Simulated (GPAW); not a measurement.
AlH$_{3}$O$_{3}$: property calculation

AlH$_{3}$O$_{3}$ (Al(OH)3), SMILES [OH][Al]([OH])[OH], computed with PBE/real-space grid, RKS, scalar-relativistic datasets (GPAW 26.7.0).

The geometry comes from this level: GFN2-xTB.

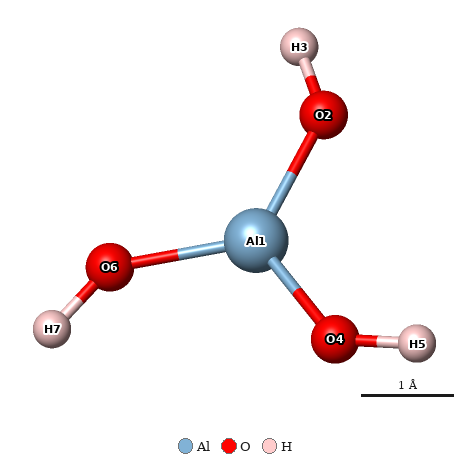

Fig. 1: The structure (ball-and-stick view, seen at a tilt; atoms are numbered from 1 in the order of the input). Sticks mark near contacts.

## The input (calc.py)
```python
import numpy as np
from ase import Atoms
from ase.units import Debye
from gpaw import GPAW

atoms = Atoms(["Al", "O", "H", "O", "H", "O", "H"],
    positions=[[ -0.003720,   0.000970,  -0.000200],
               [  1.582930,   0.213350,   0.436900],
               [  2.360660,  -0.326700,   0.445990],
               [ -1.075450,   1.261270,   0.137110],
               [ -1.015760,   2.159190,   0.432010],
               [ -0.516480,  -1.468690,  -0.573040],
               [ -1.332170,  -1.839390,  -0.878770]])
atoms.center(vacuum=4.5)

dft = GPAW(mode="fd", maxiter=100, xc="PBE", h=0.25, symmetry="off", txt="-")
atoms.calc = dft

energy = atoms.get_potential_energy()
print(f"Energy                  {energy:.5f} eV")
forces = atoms.get_forces()
print("Forces (eV/Ang)")
for symbol, f in zip(atoms.symbols, forces):
    print(f'{symbol:2} {f[0]:9.4f} {f[1]:9.4f} {f[2]:9.4f}')
dipole = atoms.get_dipole_moment() / Debye
print(f"Dipole = {np.linalg.norm(dipole):.3f} D")
homo, lumo = dft.get_homo_lumo()
print(f"HOMO = {homo:.3f} eV")
print(f"LUMO: {lumo:.3f} eV")
print(f"Gap                     {lumo - homo:.3f} eV")
```

Run on 1 thread of Arm Neoverse V1, 24 GiB of memory available, shared host.

Run as:
```bash
python calc.py
```

## What the program printed
```
__  _  _
 | _ |_)|_||  |
 |__||  | ||/\| - 26.7.0

units:  Angstrom and eV
cores:  1
OpenMP: False

Versions:
  Python: 3.12.14
  ASE:    3.29.0
  Numpy:  2.5.5
  Scipy:  1.18.1
  Libxc:  7.0.0

        _gpaw.cpython-312-aarch64-linux-gnu.so

Input parameters:
  mode=FD(),
  h=0.25,
  maxiter=100,
  symmetry=Symmetry(point_group=False, time_reversal=False),
  xc=XC(name='PBE')

Diagonalizing LCAO Hamiltonian
Converting LCAO to fd mode
         .------------------------------.
        /|                              |
       / |                              |
      /  |                              |
     /   |                              |
    /    |                              |
   /     |                              |
  /      |                              |
 *       |        H                     |
 |       |       O                      |
 |       |         Al  O H              |
 |       |                              |
 |       |       O                      |
 |       .-----H------------------------.
 |      /                              /
 |     /                              /
 |    /                              /
 |   /                              /
 |  /                              /
 | /                              /
 |/                              /
 *------------------------------*

Atoms  # Å, Bohr magnetons
|   | symbol |        x |        y |        z |    initial magnetic moments |
|---|--------|----------|----------|----------|-----------------------------|
| 0 |     Al | 5.828450 | 6.340360 | 5.378570 | ( 0.0000,  0.0000,  0.0000) |
| 1 |      O | 7.415100 | 6.552740 | 5.815670 | ( 0.0000,  0.0000,  0.0000) |
| 2 |      H | 8.192830 | 6.012690 | 5.824760 | ( 0.0000,  0.0000,  0.0000) |
| 3 |      O | 4.756720 | 7.600660 | 5.515880 | ( 0.0000,  0.0000,  0.0000) |
| 4 |      H | 4.816410 | 8.498580 | 5.810780 | ( 0.0000,  0.0000,  0.0000) |
| 5 |      O | 5.315690 | 4.870700 | 4.805730 | ( 0.0000,  0.0000,  0.0000) |
| 6 |      H | 4.500000 | 4.500000 | 4.500000 | ( 0.0000,  0.0000,  0.0000) |

Unit cell  # Å
| periodic |         x |         y |         z |   lengths |    angles |
|----------|-----------|-----------|-----------|-----------|-----------|
|       no | 12.692830 |  0.000000 |  0.000000 | 12.692830 | 90.000000 |
|       no |  0.000000 | 12.998580 |  0.000000 | 12.998580 | 90.000000 |
|       no |  0.000000 |  0.000000 | 10.324760 | 10.324760 | 90.000000 |

Number of symmetries: 1
Symmetry operations  # r_c * U_cc + t_c -> r_c
|   | kind |            matrix            |
|---|------|------------------------------|
| 0 |  E   |  1, 0, 0,  0, 1, 0,  0, 0, 1 |

BZ-sampling:
  Number of BZ points: 1
  Number of IBZ points: 1

  Monkhorst-Pack size: [1, 1, 1]
  Monkhorst-Pack shift: [0, 0, 0]

K-points  # in reciprocal-cell coordinates
|   |                                coordinates |     weight |
|---|--------------------------------------------|------------|
| 0 | (  0.00000000,   0.00000000,   0.00000000) | 1.00000000 |

Uniform wave function grid shape: (np.int64(51), np.int64(51), np.int64(39))
Spin-components: 1 (collinear spins)
Bands:           19
Projectors:      29
Spin-degeneracy: 2
Datatype:        float64

  Storage: CPU
  Wave functions: 15_418_728 bytes (15_418_728 per core)

Parallelization:
  kpt:    1
  domain: 1
  band:   1

Density:
  Valence electrons: 24.0
  Components: 1
  Grid points: [52 52 40]
  Charge: 0.0  # |e|

Potential:
  Grid points: [52 52 40]

species:
  Al:
    name:    Aluminium
    Z:       13.0
    valence: 3
    core:    10
    charge:  0.0  # [|e|]
    file:    Al.PBE.gz
    compensation charges:
      type: gauss
      rc: 0.34  # [Å]
      lmax: 2
    cutoffs:
      filter: 1.91  # [Å]
      core: 2.36  # [Å]
    projectors
    | kind |    occ | energy [eV] | rcut [Å] |
    |------|--------|-------------|----------|
    |   3s |  2.000 |      -7.753 |    1.085 |
    |   3p |  1.000 |      -2.712 |    1.085 |
    |    s |        |      19.459 |    1.085 |
    |    p |        |      24.499 |    1.085 |
    |    d |        |       0.000 |    1.085 |

    Using partial waves for Al as LCAO basis

  O:
    name:    Oxygen
    Z:       8.0
    valence: 6
    core:    2
    charge:  0.0  # [|e|]
    file:    O.PBE.gz
    compensation charges:
      type: gauss
      rc: 0.21  # [Å]
      lmax: 2
    cutoffs:
      filter: 1.17  # [Å]
      core: 0.83  # [Å]
    projectors
    | kind |    occ | energy [eV] | rcut [Å] |
    |------|--------|-------------|----------|
    |   2s |  2.000 |     -23.961 |    0.688 |
    |   2p |  4.000 |      -9.029 |    0.598 |
    |    s |        |       3.251 |    0.688 |
    |    p |        |      18.182 |    0.598 |
    |    d |        |       0.000 |    0.619 |

    Using partial waves for O as LCAO basis

  H:
    name:    Hydrogen
    Z:       1.0
    valence: 1
    core:    0
    charge:  0.0  # [|e|]
    file:    H.PBE.gz
    compensation charges:
      type: gauss
      rc: 0.15  # [Å]
      lmax: 2
    cutoffs:
      filter: 0.85  # [Å]
      core: 0.53  # [Å]
    projectors
    | kind |    occ | energy [eV] | rcut [Å] |
    |------|--------|-------------|----------|
    |   1s |  1.000 |      -6.494 |    0.476 |
    |    s |        |      20.717 |    0.476 |
    |    p |        |       0.000 |    0.476 |

    Using partial waves for H as LCAO basis

Reference energy: -12763.450655  # eV

eigensolver:
  PPCG
  Converge bands: occupied
  niter=2

density mixing:
  MSR1-Mixer
  Pratt-step length: 0.05
  Maximum mixing coefficient: 0.75
  Old densities: 10
  SVD Regularization: 0.005
  Good broyden scale: 1.0
  Trust region scale: 1.0
  Backstep threshold: 4.0
  History deletion threshold: 6.0
  Fourier metric: weight=20.0, sigma=0.015

occupation numbers:
  # Zero width

FastPoissonSolver using
    Stencil: 6*3+1=19 point O(h^6) finite-difference Laplacian
    FFT axes: []
    FST axes: [np.int64(2), np.int64(0), np.int64(1)]

xc functional:
  name: PBE with 2 nearest neighbor stencil
interpolation: tri-quintic # 5. degree polynomial

Initialization done in: 0.873 s

convergence criteria:
- Maximum [total energy] change in last 3 cyles: 0.0005 eV / valence electron
- Maximum integral of absolute [dens]ity change: 0.0001 electrons / valence electron
- Maximum integral of absolute [eigenst]ate change: 4e-08 eV^2 / valence electron
maximum number of iterations: 100

SCF iterations
|iter     |     time |      energy | eigst |  dens |
|---------|----------|-------------|-------|-------|
|iter:   1| 00:00:02 |  -47.594738 | +0.96 |       |
|iter:   2| 00:00:02 |  -45.782458 | -0.07 | -0.60 |
|iter:   3| 00:00:03 |  -40.136562 | +0.32 | -0.65 |
|iter:   4| 00:00:04 |  -40.170896 | -0.70 | -1.21 |
|iter:   5| 00:00:04 |  -40.181693 | -1.40 | -1.47 |
|iter:   6| 00:00:05 |  -40.180569c| -2.19 | -2.34 |
|iter:   7| 00:00:06 |  -40.180712c| -3.16 | -2.78 |
|iter:   8| 00:00:06 |  -40.180747c| -3.97 | -3.14 |
|iter:   9| 00:00:07 |  -40.180751c| -4.71 | -3.70 |
|iter:  10| 00:00:08 |  -40.180752c| -5.41 | -4.18c|
|iter:  11| 00:00:09 |  -40.180752c| -6.10 | -4.61c|
|iter:  12| 00:00:09 |  -40.180752c| -6.77 | -4.90c|
|iter:  13| 00:00:10 |  -40.180752c| -7.49c| -5.55c|

Converged in 13 steps
SCF loop duration: 8.717 s (0.671 s/step)
Energy contributions relative to reference atoms: (reference = -12763.450655)

Energy contributions:
  Kinetic:          67.135081
  Coulomb:         -71.245338
  Zero:              4.394315
  External:          0.000000
  Xc:              -40.464810
  Entropy:           0.000000
  Spinorbit:         0.000000
  ----------------------------
  Free energy:     -40.180752
  Extrapolated:    -40.180752

dipole moment: (0.005627, -0.007921, -0.001901)  # |e|*Ang

Fermi level: -4.423
Eigenvalues  # (at kpt = [0.000, 0.000, 0.000])
| band index |      eig [eV] | occ [0-2] |
|------------|---------------|-----------|
|          0 |       -24.261 |     2.000 |
|        ... |               |           |
|          4 |       -12.184 |     2.000 |
|          5 |       -12.164 |     2.000 |
|          6 |        -8.129 |     2.000 |
|          7 |        -7.903 |     2.000 |
|          8 |        -7.887 |     2.000 |
|          9 |        -7.566 |     2.000 |
|         10 |        -7.418 |     2.000 |
|         11 |        -7.411 |     2.000 |
|         12 |        -1.435 |     0.000 |
|         13 |         0.018 |     0.000 |
|         14 |         0.033 |     0.000 |
|         15 |         0.265 |     0.000 |
|         16 |         0.915 |     0.000 |
|         17 |         1.317 |     0.000 |
|         18 |         1.565 |     0.000 |

Gap: 5.976 eV
Transition (v -> c):
  (s=0, k=0, n=11, [0.00, 0.00, 0.00]) -> (s=0, k=0, n=12, [0.00, 0.00, 0.00])
No difference between direct/indirect transitions
vacuum-level: 0.000  # V
Energy                  -40.18075 eV

Forces  # eV/Ang
|        x |        y |        z |
|----------|----------|----------|
| -0.00608 |  0.00307 | -0.00555 |  # Al   0
|  0.24264 |  0.77952 |  0.77995 |  # O    1
|  0.63326 | -0.32622 |  0.35896 |  # H    2
| -1.15127 | -0.12674 | -0.80276 |  # O    3
|  0.16725 |  0.71171 |  0.15672 |  # H    4
|  0.62179 | -1.13325 |  0.48827 |  # O    5
| -0.79810 | -0.17126 | -0.45751 |  # H    6

Force computation time: 0.035  # s
Forces (eV/Ang)
Al   -0.0061    0.0031   -0.0056
O     0.2426    0.7795    0.7800
H     0.6333   -0.3262    0.3590
O    -1.1513   -0.1267   -0.8028
H     0.1672    0.7117    0.1567
O     0.6218   -1.1332    0.4883
H    -0.7981   -0.1713   -0.4575
Dipole = 0.048 D
HOMO = -7.411 eV
LUMO: -1.435 eV
Gap                     5.976 eV
```

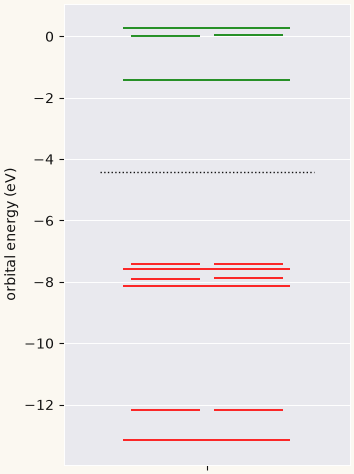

Fig. 2: Orbital energies near the frontier; the dotted line parts filled from empty levels, and levels within 0.02 eV of each other stand side by side. Highest filled −7.41 eV, lowest empty −1.44 eV, 5.97 eV apart.

## Results in brief

```json
{"quantity": "outcome", "value": "converged"}
{"quantity": "energy relative to the program's reference atoms", "value": "−40.1808 eV"}
{"quantity": "largest force", "value": "1.409 eV/Å"}
{"quantity": "HOMO", "value": "−7.41 eV"}
{"quantity": "LUMO", "value": "−1.44 eV"}
{"quantity": "dipole moment", "value": "0.05 D"}
{"quantity": "wall time", "value": "10 s"}
{"quantity": "peak memory", "value": "0.36 GiB"}
```

## Remarks

On so coarse a grid the energy depends on the position of the molecule, which gives spurious forces.
